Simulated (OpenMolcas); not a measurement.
**Single-point calculation of GaF (part 1 of 2)**

The run: single-point calculation of GaF. Method and program: RASSCF/ANO-RCC-VTZP, DKH2 (OpenMolcas 26.06).

The geometry comes from this level: PBE0-D4/def2-TZVP.

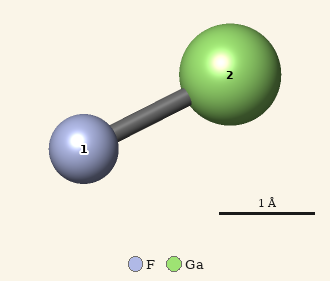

Fig. 1: The structure as given in the input (ball-and-stick view, seen at an oblique angle; atoms are numbered from 1 in the order of the input). Sticks mark near contacts.

### Input file
```
&GATEWAY
 Coord
 2
 angstrom
 F        0.000000       0.000000       0.006300
 Ga       0.000000       0.000000       1.792850
 Basis
 ANO-RCC-VTZP
 Group
 NoSym
 RICD

&SEWARD

&RASSCF
 FileOrb
 $CurrDir/step2.RasOrb
 Spin
 1
 Nactel
 8 1 1
 Inactive
 16
 Ras1
 3
 Ras2
 2
 Ras3
 4
 OrbListing
 Nothing
 OrbAppear
 Compact
```

Machine: 1 thread of Arm Neoverse V1, 24 GiB of memory available, shared host.

Launched with:
```bash
export MOLCAS_MEM=1860
pymolcas step5.input > step5.log
```

### What the program printed
```
--- Start Module: gateway ---

                                              &GATEWAY

                       available to each process: 1.9 GB of memory, 1 thread

++    Symmetry information:
      ---------------------

                    Character Table for C1

                             E
                    a        1  x, y, xy, Rz, z, xz, Ry, yz, Rx, I
--

++    Basis set information:
      ----------------------

      Basis set label: F.ANO-RCC...4S3P2D1F.

      Electronic valence basis set:
      ------------------
      Associated Effective Charge   9.000000 au
      Associated Actual Charge      9.000000 au
      Nuclear Model: Point charge

      Shell  nPrim  nBasis  Cartesian Spherical Contaminant
         s      14       4        X
         p       9       3        X
         d       4       2                 X
         f       3       1                 X

      Basis set label: GA.ANO-RCC...6S5P3D1F.

      Electronic valence basis set:
      ------------------
      Associated Effective Charge  31.000000 au
      Associated Actual Charge     31.000000 au
      Nuclear Model: Point charge

      Shell  nPrim  nBasis  Cartesian Spherical Contaminant
         s      20       6        X
         p      17       5        X
         d      11       3                 X
         f       5       1                 X
--

++    Molecular structure info:
      -------------------------

                    ************************************************
                    **** Cartesian Coordinates / bohr, angstrom ****
                    ************************************************

     Center  Label                x              y              z                     x              y              z
        1      F1               0.000000       0.000000       0.011905              0.000000       0.000000       0.006300
        2      GA2              0.000000       0.000000       3.387995              0.000000       0.000000       1.792850
--

            Nuclear Potential Energy             82.63997187 au

--- Stop Module: gateway /rc=_RC_ALL_IS_WELL_ ---
--- Module gateway spent 3 seconds ---

--- Start Module: seward ---

                                              &SEWARD

                       available to each process: 1.9 GB of memory, 1 thread

               SEWARD will generate:
                  Multipole Moment integrals up to order  2
                  Kinetic Energy integrals
                  Nuclear Attraction integrals (point charge)
                  One-Electron Hamiltonian integrals
                  Velocity integrals
                  Relativistic Douglas-Kroll-Hess integrals:
                    - Parametrization         : EXP
                    - DKH order of Hamiltonian: 2
                    - DKH order of Properties : 0
                         - multipole moment operators
                         - electric potential operators
                         - contact operators
                  Orbital angular momentum around (  0.0000   0.0000   2.6585 )
                  Velocity quadrupole around (  0.0000   0.0000   2.6585 )
                  Atomic mean-field integrals
                  RI decomposed two-electron repulsion integrals stored Cholesky style
                   - acCD auxiliary basis
                   - CD Threshold:   1.00E-04

                   Integrals are discarded if absolute value <: 1.00E-14
                   Integral cutoff threshold is set to       <: 1.00E-16

            Nuclear Potential Energy             82.63997187 au

      Basis set specifications :
      Symmetry species         a
      Basis functions           73

--- Stop Module: seward /rc=_RC_ALL_IS_WELL_ ---
--- Module seward spent 2 seconds ---

--- Start Module: rasscf ---

                                              &RASSCF

                       available to each process: 1.9 GB of memory, 1 thread

      Header of the ONEINT file:
      --------------------------

      OrdInt status: non-squared

      Cartesian coordinates in angstrom:
      -----------------------------------------------------
      No.  Label        X            Y            Z
      -----------------------------------------------------
       1   F1         0.00000000   0.00000000   0.00630000
       2   GA2        0.00000000   0.00000000   1.79285000
      -----------------------------------------------------
      Nuclear repulsion energy =   82.63997187

++    Wave function specifications:
      -----------------------------

      Number of closed shell electrons          32
      Number of electrons in active shells       8
      Max number of holes in RAS1 space          1
      Max nr of electrons in RAS3 space          1
      Number of inactive orbitals               16
      Number of active orbitals                  9
      Number of secondary orbitals              48
      Spin quantum number                      0.0
      State symmetry                             1
--

++    Orbital specifications:
      -----------------------

      Symmetry species                           1
                                                 a
      Frozen orbitals                            0
      Inactive orbitals                         16
      Active orbitals                            9
      RAS1 orbitals                              3
      RAS2 orbitals                              2
      RAS3 orbitals                              4
      Secondary orbitals                        48
      Deleted orbitals                           0
      Number of basis functions                 73
--

++    CI expansion specifications:
      ----------------------------

      Number of CSFs                            65
      Number of spin combinations               77
      Number of determinants                   152
      Number of root(s) required                 1
      Root chosen for geometry opt.              1
      CI root used                               1

      highest root included in the CI            1
      max. size of the explicit Hamiltonian     65
--

++    Optimization specifications:
      ----------------------------

      RASSCF algorithm: LK RI/DF
      Maximum number of macro iterations       200
      Maximum number of SX iterations          100
      Threshold for RASSCF energy            1.000E-08
      Threshold for max MO rotation          1.000E-01
      Threshold for max BLB element          1.000E-04
      Level shift parameter                  5.000E-01
      Make Quasi-Newton update
--

      The MO-coefficients are taken from the file:
      step2.RasOrb
      Title: RASSCF average (pseudo-natural) orbitals

      Total molecular charge    0.00

      ************************************************************************************************************************
      *                                            Wave function control section                                             *
      ************************************************************************************************************************

                                         RASSCF iterations: Energy and convergence statistics
                                         ----------------------------------------------------

          iter iter root      energy       change     param      element    value   shift minimum  type update hh:mm:ss
 Nr of preliminary CI iterations:   1
 ###############################################################################
 ###    WARNING: Large orbital rotation.                                     ###
 ###############################################################################
      Molecular orbital  23 of symmetry 1 MO space 2  weight is    0.038269
      Total energies have been shifted. Add                -2000.00 au
        1   1   35    1   -41.78190759    0.00E+00   6.23E-01*  19  39 1  3.96E-02*  0.00   0.00    SX    NO    0:00:00
 ###############################################################################
 ###    WARNING: Large orbital rotation.                                     ###
 ###############################################################################
      Molecular orbital  23 of symmetry 1 MO space 2  weight is    0.266869
        2   1   32    1   -41.78943127   -7.52E-03*  6.04E-01*  16  23 1 -7.40E-03*  0.00   0.00    SX    NO    0:00:00
        3   1   33    1   -41.79783205   -8.40E-03*  3.70E-01*  20  65 1  1.28E-02*  0.05   0.00    SX    NO    0:00:00
        4   1   33    1   -41.80076731   -2.94E-03*  2.91E-01*  17  20 1 -5.42E-03*  0.06   0.00    SX    NO    0:00:00
        5   1   33    1   -41.80173951   -9.72E-04*  5.45E-02   18  21 1  6.04E-03*  0.07   0.63    QN   YES    0:00:00
 ###############################################################################
 ###    WARNING: Large orbital rotation.                                     ###
 ###############################################################################
      Molecular orbital  22 of symmetry 1 MO space 2  weight is    0.482229
        6   1   37    1   -41.80259725   -8.58E-04* -4.45E-01*  18  21 1  6.90E-03*  0.07   0.63    QN   YES    0:00:00
 ###############################################################################
 ###    WARNING: Large orbital rotation.                                     ###
 ###############################################################################
      Molecular orbital  24 of symmetry 1 MO space 2  weight is    0.469438
        7   1   44    1   -41.80468050   -2.08E-03*  5.32E-01*  18  21 1  7.13E-03*  0.01   0.63    QN   YES    0:00:00
        8   1   27    1   -41.80789669   -3.22E-03*  3.38E-01*  18  21 1  7.13E-03*  0.00   0.00    SX    NO    0:00:00
        9   1   41    1   -41.81901024   -1.11E-02*  1.63E-01*  20  40 1  1.25E-02*  0.00   2.50    LS   YES    0:00:00
       10   1   35    1   -41.82724148   -8.23E-03*  1.88E-01*  20  43 1  1.50E-02*  0.00   2.50    QN   YES    0:00:00
       11   1   43    1   -41.83388031   -6.64E-03* -1.48E-01*  20  43 1  1.45E-02*  0.00   1.28    QN   YES    0:00:00
       12   1   78    1   -41.83660705   -2.73E-03* -1.66E-01*  20  40 1  1.60E-02*  0.00   2.50    QN   YES    0:00:00
       13   1   47    1   -41.83882178   -2.21E-03* -1.49E-01*  20  40 1  1.54E-02*  0.00   2.50    QN   YES    0:00:00
       14   1   46    1   -41.84053817   -1.72E-03*  8.92E-02   20  43 1  1.52E-02*  0.00   2.50    SX   YES    0:00:00
       15   1   56    1   -41.84454191   -4.00E-03* -1.23E-01*  20  43 1  1.17E-02*  0.00   2.50    QN   YES    0:00:00
       16   1   66    1   -41.84777213   -3.23E-03*  9.82E-02   17  25 1  1.11E-02*  0.00   2.50    QN   YES    0:00:00
       17   1   47    1   -41.85066185   -2.89E-03*  1.09E-01*  17  25 1  1.24E-02*  0.00   2.50    QN   YES    0:00:00
       18   1   72    1   -41.85317529   -2.51E-03*  9.15E-02   17  25 1  1.52E-02*  0.00   2.17    QN   YES    0:00:00
       19   1   53    1   -41.85436842   -1.19E-03* -8.43E-02   17  25 1  1.93E-02*  0.00   1.20    QN   YES    0:00:00
       20   1   55    1   -41.85461105   -2.43E-04*  4.18E-02    6  25 1 -2.44E-02*  0.00   0.90    QN   YES    0:00:00
       21   1   76    1   -41.85402280    5.88E-04* -8.16E-02   19  69 1 -2.62E-02*  0.00  -0.50    SX   YES    0:00:00
       22   1   56    1   -41.85663276   -2.61E-03* -1.41E-01*  17  25 1  2.57E-02*  0.00   2.50    QN   YES    0:00:00
       23   1   55    1   -41.86064495   -4.01E-03* -1.43E-01*  17  25 1  3.35E-02*  0.00   2.50    QN   YES    0:00:00
       24   1   70    1   -41.86673952   -6.09E-03* -1.09E-01*  17  25 1  4.72E-02*  0.00   2.28    QN   YES    0:00:00
       25   1   78    1   -41.87134007   -4.60E-03* -5.80E-02    6  25 1  6.64E-02*  0.00   1.56    SX   YES    0:00:00
       26   1   57    1   -41.87608665   -4.75E-03* -1.23E-01*  17  25 1  5.56E-02*  0.00   2.50    QN   YES    0:00:00
       27   1   89    1   -41.88407413   -7.99E-03* -8.74E-02    6  25 1  6.98E-02*  0.00   1.22    QN   YES    0:00:00
       28   1  101    1   -41.87822823    5.85E-03* -5.45E-02    6  25 1  1.56E-01*  0.00  -0.50    LS   YES    0:00:00
       29   1   87    1   -41.88241537   -4.19E-03* -5.05E-02    6  25 1  1.04E-01*  0.00   2.50    LS   YES    0:00:00
       30   1   80    1   -41.88463227   -2.22E-03*  7.39E-02    6  25 1  5.23E-02*  0.00   1.84    QN   YES    0:00:00
       31   1   84    1   -41.88730497   -2.67E-03*  6.31E-02    6  25 1  2.98E-02*  0.00   1.73    SX   YES    0:00:00
       32   1   95    1   -41.88876628   -1.46E-03*  6.83E-02   18  23 1 -2.08E-02*  0.00   1.85    QN   YES    0:00:00
       33   1   95    1   -41.88980413   -1.04E-03* -4.72E-02   17  70 1  8.29E-03*  0.00   1.12    QN   YES    0:00:00
       34   1   98    1   -41.88990098   -9.68E-05* -2.50E-02    6  25 1  2.35E-02*  0.00   0.63    QN   YES    0:00:00
       35   1   87    1   -41.88998825   -8.73E-05* -2.03E-02    6  25 1  1.88E-02*  0.00   0.92    QN   YES    0:00:00
       36   1   97    1   -41.88986896    1.19E-04* -1.78E-02    6  25 1  4.27E-02*  0.00  -0.41    LS   YES    0:00:00
```

The OpenMolcas run behind this (2 atoms in its input) took 37 s (wall time) on one thread of Arm Neoverse V1. The machine was shared, so the time is rough.
